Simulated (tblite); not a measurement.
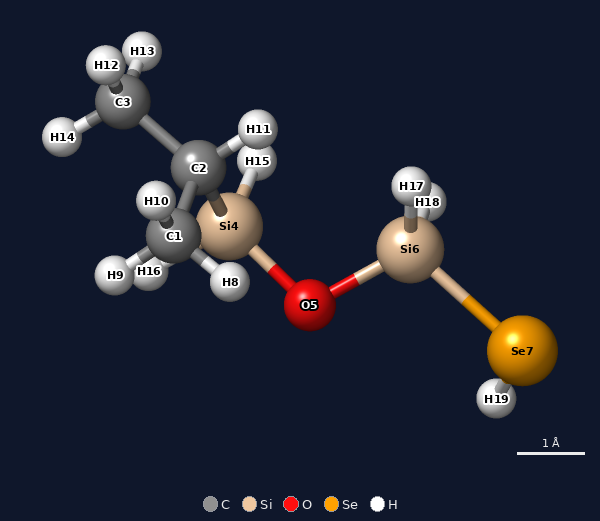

**Figure 1.** The input geometry (ball-and-stick view, seen at a tilt; atoms are numbered from 1 in the order of the input). Bond lengths as drawn: C–C 1.52 to 1.53 Å, C–H 1.11 to 1.12 Å, C–Si 1.89 Å, H–Se 1.54 Å, H–Si 1.46 to 1.48 Å, O–Si 1.71 to 1.72 Å and Se–Si 2.29 Å.

Geometry relaxation of C₃H₁₂OSeSi₂

The run: geometry relaxation of C₃H₁₂OSeSi₂. Method and program: GFN2-xTB geometry optimisation, gas phase (tblite 0.8.0).

**Input file**
```
{"job": {"xc": "GFN2-xTB", "basis": "xTB", "kind": "relax"}, "charge": 0, "multiplicity": 1}
C     -1.453800     1.079900    -1.045800
C     -1.146300    -0.163300    -0.234600
C     -2.358900    -0.639900     0.562600
Si     0.288100     0.179800     0.944600
O      1.642700     0.798200     0.101300
Si     2.442400    -0.549100    -0.614900
Se     4.298600     0.190700    -1.724700
H     -0.568600     1.395000    -1.633800
H     -1.757600     1.919500    -0.380600
H     -2.296200     0.870600    -1.748500
H     -0.836800    -0.981200    -0.919700
H     -3.204300    -0.871700    -0.137000
H     -2.134000    -1.558300     1.139000
H     -2.701400     0.148400     1.266900
H      0.628600    -1.042500     1.700400
H     -0.150500     1.179900     1.944000
H      1.566300    -1.222400    -1.571700
H      2.871200    -1.500600     0.431500
H      4.860800     0.776000    -0.411100
```

The first line tells a small driver script what to run in tblite; the rest is the geometry in Å.

Launched with:
```bash
OMP_NUM_THREADS=1 python <driver script> task.json out
```

**Log**
```
step      E/eV     max force
  0    -635.26581    2.883
  1    -635.50692    1.944
  2    -635.66256    1.190
  3    -635.69859    0.592
  4    -635.73916    0.424
  5    -635.75596    0.362
  6    -635.79462    0.424
  7    -635.81627    0.359
  8    -635.83496    0.347
  9    -635.85033    0.353
 10    -635.86828    0.356
 11    -635.88677    0.338
 12    -635.90882    0.398
 13    -635.93172    0.400
 14    -635.94958    0.333
 15    -635.96317    0.304
 16    -635.97706    0.438
 17    -635.99063    0.432
 18    -636.00124    0.272
 19    -636.00765    0.173
 20    -636.01221    0.174
 21    -636.01694    0.174
 22    -636.02144    0.186
 23    -636.02572    0.167
 24    -636.02990    0.172
 25    -636.03353    0.132
 26    -636.03652    0.190
 27    -636.03930    0.168
 28    -636.04238    0.164
 29    -636.04579    0.167
 30    -636.04875    0.127
 31    -636.05073    0.080
 32    -636.05214    0.070
 33    -636.05352    0.094
 34    -636.05490    0.097
 35    -636.05624    0.081
 36    -636.05729    0.074
 37    -636.05824    0.086
 38    -636.05920    0.091
 39    -636.06014    0.092
 40    -636.06085    0.089
 41    -636.06138    0.059
 42    -636.06177    0.050
 43    -636.06218    0.047
 44    -636.06271    0.082
 45    -636.06341    0.094
 46    -636.06413    0.074
 47    -636.06464    0.046
 48    -636.06493    0.058
 49    -636.06516    0.047
 50    -636.06544    0.044
 51    -636.06594    0.067
 52    -636.06641    0.078
 53    -636.06696    0.066
 54    -636.06747    0.058
 55    -636.06797    0.070
 56    -636.06660    0.153
 57    -636.06885    0.061
 58    -636.06937    0.055
 59    -636.07166    0.131
 60    -636.07253    0.049
 61    -636.07304    0.046
 62    -636.07438    0.076
 63    -636.07502    0.064
 64    -636.07592    0.059
 65    -636.07711    0.063
 66    -636.07768    0.062
 67    -636.07839    0.063
 68    -636.07948    0.068
 69    -636.08037    0.091
 70    -636.08108    0.105
 71    -636.08181    0.101
 72    -636.08266    0.079
 73    -636.08357    0.069
 74    -636.08426    0.053
 75    -636.08469    0.042
 76    -636.08513    0.045
 77    -636.08554    0.045
 78    -636.08592    0.043
 79    -636.08625    0.044
 80    -636.08657    0.044
 81    -636.08693    0.040
 82    -636.08736    0.048
 83    -636.08785    0.060
 84    -636.08831    0.050
 85    -636.08872    0.045
 86    -636.08919    0.053
 87    -636.09005    0.089
 88    -636.09184    0.111
 89    -636.09450    0.121
 90    -636.09654    0.130
 91    -636.09869    0.094
 92    -636.10060    0.140
 93    -636.10227    0.190
 94    -636.10255    0.237
 95    -636.10518    0.084
 96    -636.10639    0.057
 97    -636.10881    0.100
 98    -636.11009    0.113
 99    -636.11240    0.093
100    -636.11340    0.082
101    -636.11409    0.072
102    -636.11474    0.059
103    -636.11548    0.079
104    -636.11627    0.092
105    -636.11734    0.073
106    -636.11912    0.094
107    -636.12013    0.115
108    -636.12206    0.142
109    -636.12360    0.105
110    -636.12519    0.075
111    -636.12626    0.113
112    -636.12609    0.141
113    -636.12770    0.071
114    -636.12855    0.066
115    -636.13070    0.085
116    -636.13194    0.083
117    -636.13332    0.075
118    -636.13439    0.068
119    -636.13594    0.063
120    -636.13667    0.059
121    -636.13751    0.049
122    -636.13809    0.043
123    -636.13862    0.051
124    -636.13901    0.040
125    -636.13928    0.029
126    -636.13928    0.029
127    -636.13937    0.028
128    -636.13965    0.030
129    -636.13974    0.030
130    -636.13993    0.025
131    -636.14005    0.028
132    -636.14021    0.030
133    -636.14041    0.041
134    -636.14064    0.038
135    -636.14082    0.029
136    -636.14094    0.028
137    -636.14105    0.025
138    -636.14116    0.028
139    -636.14127    0.022
140    -636.14136    0.022
141    -636.14142    0.018
142    -636.14148    0.020
143    -636.14155    0.018
144    -636.14163    0.021
145    -636.14173    0.022
146    -636.14184    0.026
147    -636.14196    0.026
148    -636.14207    0.026
149    -636.14218    0.024
150    -636.14228    0.022
151    -636.14240    0.028
152    -636.14251    0.026
153    -636.14260    0.021
154    -636.14268    0.019
155    -636.14277    0.026
156    -636.14287    0.030
157    -636.14297    0.023
158    -636.14305    0.022
159    -636.14315    0.022
160    -636.14327    0.033
161    -636.14342    0.030
162    -636.14356    0.022
163    -636.14366    0.025
164    -636.14376    0.030
165    -636.14386    0.029
166    -636.14397    0.028
167    -636.14406    0.019
168    -636.14414    0.023
169    -636.14425    0.037
170    -636.14441    0.042
171    -636.14460    0.030
172    -636.14475    0.029
173    -636.14485    0.029
174    -636.14494    0.028
175    -636.14506    0.031
176    -636.14519    0.024
177    -636.14531    0.026
178    -636.14538    0.026
179    -636.14545    0.026
180    -636.14552    0.022
181    -636.14568    0.019
182    -636.14575    0.017
183    -636.14587    0.023
184    -636.14597    0.023
185    -636.14611    0.026
186    -636.14622    0.030
187    -636.14631    0.028
188    -636.14638    0.019
189    -636.14645    0.019
190    -636.14654    0.024
191    -636.14666    0.041
192    -636.14683    0.047
193    -636.14699    0.037
194    -636.14712    0.026
195    -636.14725    0.032
196    -636.14739    0.043
197    -636.14757    0.047
198    -636.14776    0.039
199    -636.14791    0.044
200    -636.14801    0.028
201    -636.14808    0.020
202    -636.14814    0.021
203    -636.14821    0.018
204    -636.14826    0.019
205    -636.14832    0.019
206    -636.14838    0.018
207    -636.14845    0.018
208    -636.14850    0.014
209    -636.14853    0.010
210    -636.14855    0.010
211    -636.14856    0.009
212    -636.14857    0.009
213    -636.14859    0.012
214    -636.14861    0.013
215    -636.14863    0.010
216    -636.14865    0.009
217    -636.14867    0.009
218    -636.14869    0.011
219    -636.14872    0.012
220    -636.14874    0.012
221    -636.14878    0.014
222    -636.14881    0.013
223    -636.14885    0.011
224    -636.14886    0.009
225    -636.14888    0.010
226    -636.14890    0.013
227    -636.14893    0.013
228    -636.14896    0.011
229    -636.14897    0.009
230    -636.14899    0.009
231    -636.14900    0.012
232    -636.14903    0.015
233    -636.14907    0.014
234    -636.14912    0.013
235    -636.14915    0.012
236    -636.14918    0.014
237    -636.14921    0.015
238    -636.14924    0.015
239    -636.14926    0.009
240    -636.14927    0.008
241    -636.14929    0.008
242    -636.14930    0.008
243    -636.14931    0.009
244    -636.14933    0.008
245    -636.14934    0.008
246    -636.14935    0.007
247    -636.14936    0.007
248    -636.14937    0.008
249    -636.14938    0.011
250    -636.14940    0.009
251    -636.14941    0.011
252    -636.14943    0.011
253    -636.14945    0.009
254    -636.14947    0.013
255    -636.14951    0.015
256    -636.14956    0.017
257    -636.14961    0.016
258    -636.14967    0.020
259    -636.14974    0.024
260    -636.14982    0.023
261    -636.14989    0.022
262    -636.14995    0.022
263    -636.14996    0.032
264    -636.15000    0.026
265    -636.15005    0.013
266    -636.15007    0.010
267    -636.15010    0.009
268    -636.15011    0.009
269    -636.15013    0.011
270    -636.15015    0.012
271    -636.15018    0.013
272    -636.15021    0.014
273    -636.15024    0.013
274    -636.15027    0.015
275    -636.15029    0.013
276    -636.15030    0.011
277    -636.15032    0.013
278    -636.15033    0.017
279    -636.15034    0.010
280    -636.15035    0.007
281    -636.15036    0.006
282    -636.15037    0.006
283    -636.15037    0.008
284    -636.15038    0.009
285    -636.15039    0.009
286    -636.15041    0.008
287    -636.15042    0.009
288    -636.15044    0.009
289    -636.15045    0.011
290    -636.15047    0.011
291    -636.15049    0.011
292    -636.15050    0.014
293    -636.15052    0.010
294    -636.15056    0.010
295    -636.15059    0.013
296    -636.15063    0.012
297    -636.15066    0.014
298    -636.15069    0.014
299    -636.15073    0.018
300    -636.15077    0.018
301    -636.15082    0.016
302    -636.15084    0.016
303    -636.15088    0.012
304    -636.15092    0.015
305    -636.15094    0.011
306    -636.15096    0.007
307    -636.15097    0.008
308    -636.15099    0.007
309    -636.15100    0.009
310    -636.15101    0.007
311    -636.15102    0.005
312    -636.15102    0.005
313    -636.15103    0.004
314    -636.15103    0.006
315    -636.15104    0.006
316    -636.15105    0.007
317    -636.15106    0.005
318    -636.15106    0.005
319    -636.15106    0.004
320    -636.15107    0.003
```

**Trajectory as extended XYZ (Å, eV, eV/Å), 6 of the 12 frames kept, from step=0 to step=320**
```
19
Properties=species:S:1:pos:R:3:forces:R:3 step=0 energy=-635.26581
C    -1.4538    1.0799   -1.0458   -0.5000   0.4700  -0.5330
C    -1.1463   -0.1633   -0.2346    0.3470  -0.4990   0.1010
C    -2.3589   -0.6399    0.5626   -0.7390  -0.1370  -0.1460
Si    0.2881    0.1798    0.9446    0.5240   0.9650   0.3990
O     1.6427    0.7982    0.1013   -0.3590  -2.8600   0.0590
Si    2.4424   -0.5491   -0.6149   -0.2220   1.3050   0.4190
Se    4.2986    0.1907   -1.7247    0.0500   0.4520   1.4100
H    -0.5686    1.3950   -1.6338   -0.5740  -0.1400   0.3390
H    -1.7576    1.9195   -0.3806    0.2190  -0.5770  -0.4970
H    -2.2962    0.8706   -1.7485    0.5920   0.2820   0.4150
H    -0.8368   -0.9812   -0.9197   -0.3110   0.3310   0.1480
H    -3.2043   -0.8717   -0.1370    0.6240   0.1950   0.6350
H    -2.1340   -1.5583    1.1390   -0.1080   0.5910  -0.3220
H    -2.7014    0.1484    1.2669    0.2410  -0.5630  -0.4670
H     0.6286   -1.0425    1.7004    0.0490   0.1850  -0.1960
H    -0.1505    1.1799    1.9440    0.4100  -0.0450  -0.3810
H     1.5663   -1.2224   -1.5717    0.1460   0.1330  -0.0010
H     2.8712   -1.5006    0.4315   -0.0630   0.3140  -0.2340
H     4.8608    0.7760   -0.4111   -0.3260  -0.4010  -1.1480
19
Properties=species:S:1:pos:R:3:forces:R:3 step=58 energy=-636.06937
C    -1.4787    1.0560   -1.0216   -0.0060   0.0080  -0.0030
C    -1.2373   -0.1801   -0.1525   -0.0060   0.0130  -0.0070
C    -2.5207   -0.5563    0.5863    0.0120   0.0120  -0.0030
Si    0.2150    0.1110    1.0533   -0.0250  -0.0480  -0.0120
O     1.5957   -0.3822    0.3366    0.0200   0.0070   0.0150
Si    2.6837   -0.8350   -0.7526    0.0360   0.0290  -0.0270
Se    3.9458    0.9473   -1.4320   -0.0230  -0.0190   0.0290
H    -0.5599    1.3768   -1.5090   -0.0030  -0.0140  -0.0140
H    -1.8426    1.8762   -0.4059    0.0060   0.0280  -0.0180
H    -2.2215    0.8594   -1.7937   -0.0130  -0.0400   0.0120
H    -0.9722   -1.0110   -0.8180   -0.0220  -0.0050   0.0110
H    -3.3358   -0.7467   -0.1116    0.0340   0.0230  -0.0140
H    -2.3765   -1.4493    1.1909    0.0040   0.0140  -0.0130
H    -2.8218    0.2550    1.2461   -0.0190  -0.0120   0.0100
H     0.1353   -0.7424    2.2363    0.0110   0.0130   0.0260
H     0.3932    1.5309    1.3462    0.0200  -0.0010   0.0350
H     2.0317   -1.3026   -1.9637   -0.0230  -0.0070  -0.0370
H     3.5466   -1.7899   -0.0789    0.0200  -0.0110   0.0140
H     4.8101    0.9922   -0.2882   -0.0220   0.0070  -0.0020
19
Properties=species:S:1:pos:R:3:forces:R:3 step=116 energy=-636.13194
C    -1.1239    0.7486   -1.1717    0.0150  -0.0370   0.0320
C    -1.2211   -0.3198   -0.0787    0.0250  -0.0080   0.0260
C    -2.5172   -0.1551    0.7141    0.0070   0.0250  -0.0150
Si    0.2937   -0.2851    1.0758    0.0250  -0.0080  -0.0110
O     1.6224   -0.8051    0.2820   -0.0070  -0.0190  -0.0590
Si    2.6664   -0.7649   -0.9435   -0.0590   0.0390   0.0430
Se    3.4616    1.3646   -1.1671    0.0000  -0.0410  -0.0440
H    -0.2476    0.5856   -1.7964    0.0030  -0.0180   0.0020
H    -1.0444    1.7438   -0.7397   -0.0400   0.0060   0.0310
H    -2.0074    0.7240   -1.8082    0.0010  -0.0020  -0.0220
H    -1.2592   -1.2971   -0.5746   -0.0260  -0.0010  -0.0150
H    -3.3763   -0.1788    0.0460   -0.0360  -0.0060  -0.0030
H    -2.6318   -0.9515    1.4466    0.0270   0.0080  -0.0220
H    -2.5304    0.7940    1.2465    0.0300  -0.0010  -0.0250
H     0.2240   -1.2367    2.1815   -0.0170   0.0230  -0.0180
H     0.5655    1.0912    1.4903    0.0220   0.0330   0.0670
H     2.0145   -1.0633   -2.2084   -0.0250  -0.0030  -0.0310
H     3.7074   -1.6956   -0.5456    0.0620   0.0080   0.0210
H     3.3942    1.7107    0.2190   -0.0060   0.0010   0.0440
19
Properties=species:S:1:pos:R:3:forces:R:3 step=203 energy=-636.14821
C    -1.0255    0.7175   -1.1610   -0.0020  -0.0010  -0.0020
C    -1.2293   -0.3317   -0.0671    0.0060  -0.0050   0.0070
C    -2.4999   -0.0251    0.7229   -0.0010   0.0000  -0.0010
Si    0.2752   -0.4641    1.0942    0.0080   0.0070   0.0140
O     1.5908   -0.9251    0.2434   -0.0040   0.0010  -0.0010
Si    2.6673   -0.7471   -0.9385    0.0040   0.0030   0.0070
Se    3.0447    1.4715   -1.3230    0.0040   0.0090   0.0050
H    -0.1422    0.4942   -1.7567    0.0140  -0.0020   0.0070
H    -0.9030    1.7091   -0.7299    0.0080   0.0000   0.0150
H    -1.8853    0.7449   -1.8293   -0.0090  -0.0030  -0.0110
H    -1.3742   -1.2999   -0.5622    0.0010  -0.0020  -0.0030
H    -3.3623    0.0231    0.0596   -0.0100  -0.0020   0.0040
H    -2.6844   -0.7928    1.4708   -0.0030   0.0040   0.0020
H    -2.4119    0.9311    1.2339    0.0000   0.0010  -0.0010
H     0.1612   -1.5382    2.0768   -0.0120   0.0040  -0.0130
H     0.5927    0.8317    1.7016    0.0020  -0.0060  -0.0090
H     2.1356   -1.2606   -2.1910    0.0010  -0.0050   0.0010
H     3.8771   -1.3760   -0.4322   -0.0020  -0.0060  -0.0080
H     3.1637    1.8469    0.0556   -0.0060   0.0030  -0.0090
19
Properties=species:S:1:pos:R:3:forces:R:3 step=261 energy=-636.14989
C    -0.9785    0.7336   -1.1437    0.0000  -0.0030   0.0100
C    -1.2061   -0.3230   -0.0621   -0.0050  -0.0020   0.0180
C    -2.4843   -0.0092    0.7139   -0.0020  -0.0030  -0.0020
Si    0.2880   -0.4847    1.1103   -0.0010  -0.0040  -0.0100
O     1.6062   -0.9306    0.2561   -0.0050   0.0070   0.0040
Si    2.6678   -0.7677   -0.9421   -0.0090   0.0150   0.0120
Se    3.0253    1.4502   -1.3583   -0.0010  -0.0020  -0.0010
H    -0.0831    0.5139   -1.7223    0.0040  -0.0060  -0.0030
H    -0.8617    1.7196   -0.6985    0.0030   0.0130   0.0000
H    -1.8241    0.7700   -1.8296   -0.0050  -0.0010  -0.0030
H    -1.3550   -1.2865   -0.5661    0.0040   0.0120   0.0010
H    -3.3392    0.0366    0.0405   -0.0060  -0.0050   0.0080
H    -2.6789   -0.7718    1.4649    0.0000   0.0070  -0.0080
H    -2.4028    0.9507    1.2200    0.0180  -0.0120  -0.0050
H     0.1506   -1.5805    2.0649    0.0020   0.0050  -0.0070
H     0.6152    0.7943    1.7484   -0.0050  -0.0050  -0.0120
H     2.1230   -1.3144   -2.1751   -0.0040  -0.0030  -0.0080
H     3.8857   -1.3865   -0.4449    0.0150  -0.0100   0.0070
H     2.8420    1.8953   -0.0085   -0.0030  -0.0030   0.0000
19
Properties=species:S:1:pos:R:3:forces:R:3 step=320 energy=-636.15107
C    -0.9544    0.7676   -1.1294    0.0000   0.0000  -0.0020
C    -1.1973   -0.3075   -0.0692   -0.0010   0.0000   0.0010
C    -2.4600    0.0166    0.7266   -0.0010   0.0000   0.0000
Si    0.2995   -0.5241    1.0894    0.0020   0.0000  -0.0020
O     1.6038   -0.9793    0.2236    0.0020   0.0020  -0.0010
Si    2.7224   -0.7999   -0.9193   -0.0010  -0.0020  -0.0010
Se    3.0198    1.4248   -1.3457   -0.0010   0.0010   0.0030
H    -0.0751    0.5332   -1.7269    0.0030  -0.0010  -0.0010
H    -0.8023    1.7407   -0.6655    0.0000  -0.0010   0.0010
H    -1.8087    0.8442   -1.8010   -0.0020  -0.0010  -0.0020
H    -1.3713   -1.2548   -0.5941    0.0000   0.0010  -0.0010
H    -3.3217    0.0990    0.0654   -0.0010   0.0010   0.0010
H    -2.6649   -0.7591    1.4607    0.0000   0.0000   0.0000
H    -2.3474    0.9608    1.2551    0.0010  -0.0010  -0.0010
H     0.1448   -1.6284    2.0298   -0.0010   0.0000   0.0010
H     0.6478    0.7438    1.7400    0.0010   0.0000   0.0020
H     2.2426   -1.4054   -2.1533    0.0010   0.0000   0.0010
H     3.9417   -1.3620   -0.3587   -0.0020   0.0000   0.0000
H     2.3707    1.8991   -0.1595    0.0000   0.0010  -0.0010
```

**Summary**

| quantity | value |
| --- | --- |
| outcome | converged |
| total energy | −636.1511 eV |
| hardware | 1 CPU thread, shared host |
| wall time | 4.7 s |
| peak memory | 0.22 GiB |

Hardware used: one thread of Arm Neoverse N1. The machine was shared with other jobs.
